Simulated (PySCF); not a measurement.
# C₈H₁₂N+: NMR shifts at several levels of theory

How much do the NMR shifts of C₈H₁₂N+ (`C[NH+](C)c1ccccc1`) depend on the level of theory, and what does each level cost?

Computed with PySCF 2.14.0, with density-fitted response routines of our own, on a single molecule in the gas phase. Atoms count from 0, in the outputs and in this text.

## 1. The molecule as given

21 atoms, charge 1, multiplicity 1; geometry from: GFN2-xTB.

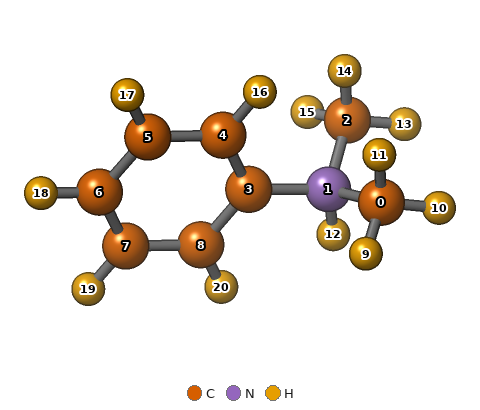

The starting geometry (carbon orange, nitrogen purple, hydrogen amber), atoms numbered.

## 2. Optimising the geometry at PBE0-D3(BJ)/def2-SVP

What the job is given:

```
{"job": {"xc": "PBE0", "basis": "def2-SVP", "d3": "d3bj", "grid": 1, "kind": "geom"}, "charge": 1, "multiplicity": 1}
C     -2.192570     0.502610     1.276640
N     -1.599970     0.509510    -0.074420
C     -2.356850    -0.352870    -1.005250
C     -0.164370     0.166710    -0.050080
C      0.258080    -1.078210     0.387290
C      1.613360    -1.364990     0.396860
C      2.532110    -0.418940    -0.027270
C      2.100140     0.822500    -0.463640
C      0.746990     1.119520    -0.475440
H     -1.613430     1.146170     1.936640
H     -3.219830     0.861060     1.238210
H     -2.186580    -0.507930     1.679210
H     -1.652410     1.471580    -0.431660
H     -3.386870    -0.008810    -1.082080
H     -2.353890    -1.379210    -0.644840
H     -1.896210    -0.326410    -1.991300
H     -0.444520    -1.825910     0.719340
H      1.947710    -2.331930     0.736860
H      3.585110    -0.649730    -0.017620
H      2.811310     1.561700    -0.795350
H      0.410990     2.089040    -0.815060
```

Output:

```text
step   0  E = -365.90125603  max force = 0.009816
step   1  E = -365.90304570  max force = 0.005208
step   2  E = -365.90277536  max force = 0.006805
step   3  E = -365.90326255  max force = 0.001491
step   4  E = -365.90320307  max force = 0.002939
step   5  E = -365.90328411  max force = 0.000873
step   6  E = -365.90328826  max force = 0.000170
optimisation converged
```

It took 59 s on 8 threads of Intel Xeon Platinum 8375C at 2.90GHz (Ice Lake), shared host.

Relaxation path: (the energy doesn't fall at every step)

```csv
step,energy from step 0 (eV),largest force component (eV/Å)
0,0.0000,0.5048
1,-0.0487,0.2678
2,-0.0413,0.3499
3,-0.0546,0.0767
4,-0.0530,0.1511
5,-0.0552,0.0449
6,-0.0553,0.0087
```

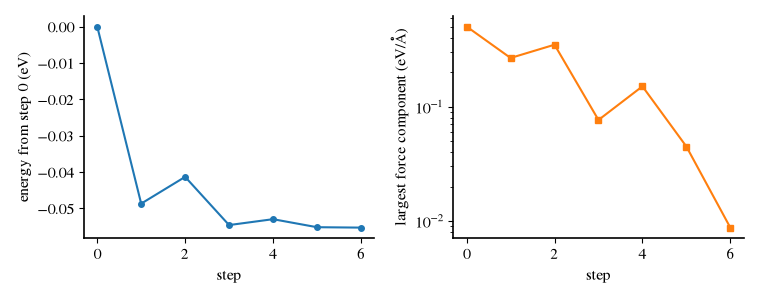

Energy and largest force along the relaxation.

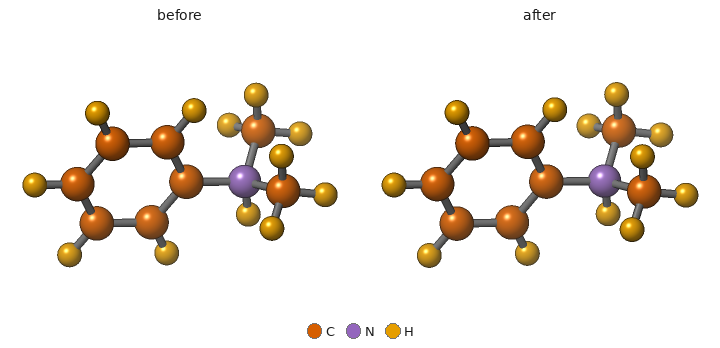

Before and after, at one scale.

Distances of close pairs at the start and the end, largest changes first:

```csv
bond,before (Å),after (Å),change (Å)
C0–N1,1.475,1.492,+0.017
N1–C2,1.478,1.492,+0.015
C4–H16,1.078,1.092,+0.014
C6–H18,1.078,1.092,+0.014
C8–H20,1.081,1.095,+0.014
C7–H19,1.078,1.092,+0.014
C5–H17,1.078,1.092,+0.014
C5–C6,1.385,1.395,+0.010
```

The end geometry stands in the next job.

```csv
at the end point,value
point group (found at 0.08 Å tolerance),Cs
"rotational constants (GHz, main isotopes)","3.392, 1.113, 1.013"
```

## 3. Nuclear shieldings: PBE0/pcSseg-1

What the job is given:

```
{"job": {"kind": "nmr", "xc": "PBE0", "basis": "pcSseg-1", "pop": false}, "charge": 1, "multiplicity": 1}
C     -2.205695     0.515444     1.292643
N     -1.595824     0.492453    -0.068878
C     -2.369198    -0.354800    -1.023157
C     -0.157339     0.157521    -0.045880
C      0.256359    -1.095079     0.396367
C      1.619844    -1.379265     0.401992
C      2.541093    -0.423901    -0.027467
C      2.106065     0.824879    -0.465761
C      0.744491     1.123000    -0.476994
H     -1.608623     1.175084     1.933163
H     -3.237587     0.880906     1.215210
H     -2.200104    -0.501658     1.700968
H     -1.643114     1.453147    -0.426549
H     -3.399361     0.019408    -1.078785
H     -2.367089    -1.389090    -0.660537
H     -1.886151    -0.305806    -2.006099
H     -0.455562    -1.851281     0.734559
H      1.962495    -2.357276     0.745363
H      3.607922    -0.656049    -0.019780
H      2.825032     1.574397    -0.801926
H      0.400648     2.103425    -0.821412
```

Level: GIAO PBE0/pcSseg-1 NMR shielding, non-relativistic, gas phase.

Output:

```text
coarse grid: 17192 points
cycle   1  E = -365.9737764470  dE =  1.561e+00  |g| = 5.057e-01  |ddm| = 4.180e+00
cycle   2  E = -365.8954472104  dE =  7.833e-02  |g| = 7.889e-01  |ddm| = 1.439e+00
cycle   3  E = -366.0402865625  dE = -1.448e-01  |g| = 8.800e-02  |ddm| = 7.659e-01
cycle   4  E = -366.0414803749  dE = -1.194e-03  |g| = 5.586e-02  |ddm| = 1.294e-01
cycle   5  E = -366.0422936544  dE = -8.133e-04  |g| = 1.190e-02  |ddm| = 6.597e-02
cycle   6  E = -366.0423283883  dE = -3.473e-05  |g| = 2.912e-03  |ddm| = 1.349e-02
cycle   7  E = -366.0423304329  dE = -2.045e-06  |g| = 4.203e-04  |ddm| = 3.138e-03
final grid: 165120 points
cycle   8  E = -366.0941511508  dE = -5.466e-05  |g| = 8.823e-03  |ddm| = 5.441e-02
cycle   9  E = -366.0941516344  dE = -4.835e-07  |g| = 8.849e-03  |ddm| = 1.827e-02
cycle  10  E = -366.0941718854  dE = -2.025e-05  |g| = 5.009e-04  |ddm| = 9.102e-03
cycle  11  E = -366.0941719223  dE = -3.694e-08  |g| = 2.881e-04  |ddm| = 8.225e-04
cycle  12  E = -366.0941719419  dE = -1.956e-08  |g| = 7.459e-05  |ddm| = 2.970e-04
cycle  13  E = -366.0941719430  dE = -1.149e-09  |g| = 3.517e-05  |ddm| = 9.914e-05
cycle  14  E = -366.0941719433  dE = -3.231e-10  |g| = 2.539e-06  |ddm| = 3.325e-05
converged SCF energy = -366.0941719433

GIAO shielding tensors (ppm)
atom      isotropic    diamagn.    paramagn.     s11        s22        s33       span
  0 C      134.660     248.661    -114.001    106.028    117.365    180.587     74.559
  1 N      178.385     328.110    -149.725    156.256    172.325    206.574     50.318
  2 C      134.535     248.683    -114.148    105.858    117.217    180.530     74.672
  3 C       42.040     267.035    -224.995    -44.724     44.938    125.906    170.630
  4 C       62.696     254.658    -191.962    -34.104     40.054    182.136    216.240
  5 C       43.995     254.736    -210.741    -64.570     17.848    178.707    243.276
  6 C       41.546     255.273    -213.727    -69.588     14.578    179.649    249.237
  7 C       44.378     254.582    -210.204    -61.964     18.642    176.456    238.420
  8 C       59.975     254.539    -194.564    -31.513     52.107    159.331    190.843
  9 H       28.005      29.549      -1.543     23.941     26.003     34.072     10.131
 10 H       27.973      27.341       0.632     24.048     24.994     34.876     10.829
 11 H       27.821      29.799      -1.978     23.463     27.150     32.849      9.386
 12 H       26.152      35.815      -9.663     20.567     23.092     34.797     14.230
 13 H       27.973      27.352       0.621     24.052     24.984     34.882     10.831
 14 H       27.827      29.809      -1.982     23.477     27.152     32.852      9.375
 15 H       28.011      29.566      -1.555     23.941     26.024     34.067     10.126
 16 H       23.734      33.421      -9.687     19.464     22.446     29.290      9.826
 17 H       23.056      29.358      -6.302     19.305     23.421     26.441      7.136
 18 H       22.971      28.457      -5.486     19.505     23.712     25.695      6.190
 19 H       23.141      28.989      -5.848     19.402     23.774     26.247      6.844
 20 H       23.956      32.985      -9.028     20.077     23.339     28.454      8.378
```

It took 22 s on 8 threads of Intel Xeon Platinum 8375C at 2.90GHz (Ice Lake), shared host.

Shifts follow as δ = σ(reference) − σ, with reference shieldings (ppm) from runs at the same level and on the same kind of geometry: 1H TMS 31.27, 13C TMS 184.4, 15N NH3 265.7. The references are single molecules in the gas phase, so shifts against H2O, NH3, PH3, H3PO4 or CFCl3 are not on the usual liquid scales and can be off by tens of ppm. Atoms listed in one row are averaged.

```csv
atoms,environment,σ (ppm),δ (ppm)
C6,aromatic CH,41.5,142.9
C3,aromatic carbon bearing nitrogen,42.0,142.4
"C5, C7",aromatic CH,44.2,140.2
"C4, C8",aromatic CH,61.3,123.1
"C0, C2",methyl carbon bonded to N,134.6,49.8
H18,hydrogen on an aromatic CH,22.97,8.30
"H17, H19",hydrogen on an aromatic CH,23.10,8.17
"H16, H20",hydrogen on an aromatic CH,23.84,7.42
H12,hydrogen on an ammonium nitrogen,26.15,5.12
"H9, H10, H11, H13, H14, H15",hydrogen on a methyl carbon bonded to N,27.93,3.33
N1,ammonium nitrogen,178.4,87.3
```

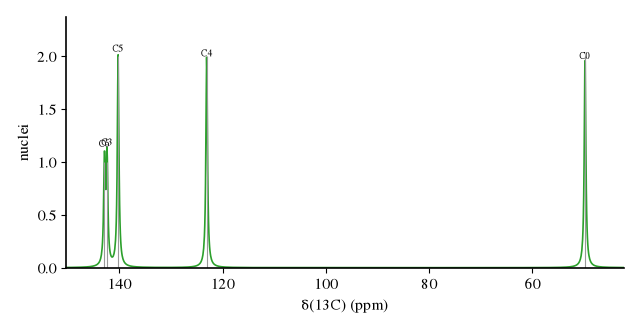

13C lines at the computed shifts, without couplings. Lines are broadened to a width of 0.37 ppm (Lorentzian).

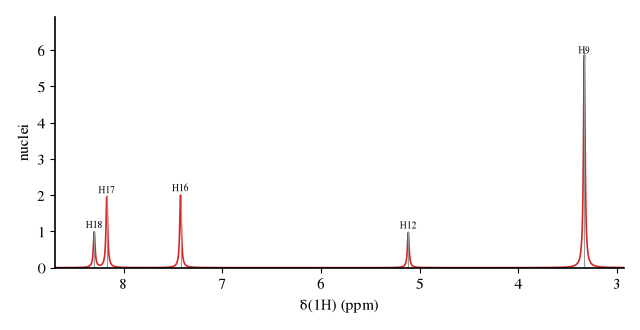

1H lines at the computed shifts, without couplings. Lines are broadened to a width of 0.02 ppm (Lorentzian).

Ring of atoms C3, C4, C5, C6, C7, C8: NICS(0) -10.1, NICS(1) -11.7, NICS(1)zz -28.7 ppm (means of both faces).

## 4. NMR shieldings: PBE/pcSseg-1

Same as in step 3 but for these lines:

```diff
@@ -1,2 +1,2 @@
-{"job": {"kind": "nmr", "xc": "PBE0", "basis": "pcSseg-1", "pop": false}, "charge": 1, "multiplicity": 1}
+{"job": {"kind": "nmr", "xc": "PBE", "basis": "pcSseg-1", "pop": false}, "charge": 1, "multiplicity": 1}
 C     -2.205695     0.515444     1.292643
```

With the program's defaults for keys left out, this is: GIAO PBE/pcSseg-1 NMR shielding, non-relativistic, gas phase.

Output:

```text
coarse grid: 17192 points
cycle   1  E = -365.8805881776  dE =  1.198e+00  |g| = 6.200e-01  |ddm| = 4.285e+00
cycle   2  E = -365.6361473143  dE =  2.444e-01  |g| = 1.172e+00  |ddm| = 1.955e+00
cycle   3  E = -365.9671518835  dE = -3.310e-01  |g| = 2.393e-01  |ddm| = 1.325e+00
cycle   4  E = -365.9807320772  dE = -1.358e-02  |g| = 8.719e-02  |ddm| = 3.064e-01
cycle   5  E = -365.9827342635  dE = -2.002e-03  |g| = 3.017e-02  |ddm| = 1.153e-01
cycle   6  E = -365.9829440795  dE = -2.098e-04  |g| = 7.622e-03  |ddm| = 3.079e-02
cycle   7  E = -365.9829576269  dE = -1.355e-05  |g| = 1.632e-03  |ddm| = 9.189e-03
cycle   8  E = -365.9829581886  dE = -5.618e-07  |g| = 7.130e-04  |ddm| = 2.037e-03
final grid: 165120 points
cycle   9  E = -366.0544137909  dE = -5.976e-05  |g| = 1.572e-02  |ddm| = 7.632e-02
cycle  10  E = -366.0543509988  dE =  6.279e-05  |g| = 2.197e-02  |ddm| = 3.956e-02
cycle  11  E = -366.0544761352  dE = -1.251e-04  |g| = 3.580e-03  |ddm| = 2.495e-02
cycle  12  E = -366.0544797641  dE = -3.629e-06  |g| = 9.131e-04  |ddm| = 4.480e-03
cycle  13  E = -366.0544799969  dE = -2.329e-07  |g| = 1.157e-04  |ddm| = 9.846e-04
cycle  14  E = -366.0544799992  dE = -2.289e-09  |g| = 6.098e-05  |ddm| = 1.398e-04
cycle  15  E = -366.0544800000  dE = -8.222e-10  |g| = 1.736e-05  |ddm| = 6.172e-05
converged SCF energy = -366.0544800000

GIAO shielding tensors (ppm)
atom      isotropic    diamagn.    paramagn.     s11        s22        s33       span
  0 C      129.422     248.815    -119.393    100.097    111.370    176.800     76.703
  1 N      166.806     326.517    -159.712    143.466    160.974    195.976     52.510
  2 C      129.293     248.839    -119.546     99.923    111.215    176.740     76.816
  3 C       38.963     267.199    -228.237    -42.818     41.292    118.413    161.231
  4 C       61.387     254.278    -192.891    -31.748     38.734    177.175    208.924
  5 C       41.958     254.030    -212.072    -62.773     15.700    172.945    235.718
  6 C       39.510     254.612    -215.102    -67.965     12.428    174.067    242.033
  7 C       42.149     253.820    -211.671    -60.244     16.451    170.239    230.483
  8 C       58.239     254.185    -195.946    -29.024     51.121    152.620    181.644
  9 H       27.991      29.727      -1.736     24.150     25.979     33.845      9.696
 10 H       27.921      27.147       0.774     24.196     25.075     34.492     10.296
 11 H       27.785      29.930      -2.145     23.632     27.192     32.530      8.897
 12 H       26.008      35.551      -9.544     20.948     23.017     34.058     13.110
 13 H       27.921      27.159       0.762     24.199     25.065     34.498     10.298
 14 H       27.791      29.940      -2.149     23.646     27.193     32.533      8.887
 15 H       27.997      29.745      -1.748     24.150     25.998     33.842      9.691
 16 H       23.764      33.653      -9.889     19.740     22.280     29.272      9.532
 17 H       23.109      29.428      -6.318     19.583     23.283     26.462      6.879
 18 H       23.021      28.545      -5.524     19.789     23.521     25.752      5.963
 19 H       23.192      29.040      -5.848     19.679     23.624     26.273      6.593
 20 H       24.016      33.144      -9.128     20.435     23.212     28.400      7.965
```

Run time: 20 s. Hardware: 8 threads of Intel Xeon Platinum 8375C at 2.90GHz (Ice Lake), shared host.

In short: δ C3 141.1, C6 140.5, C5 138.0, C4 120.2, H18 8.18, H17 8.05 ppm (means over like atoms).

[end of part 1 of 2]
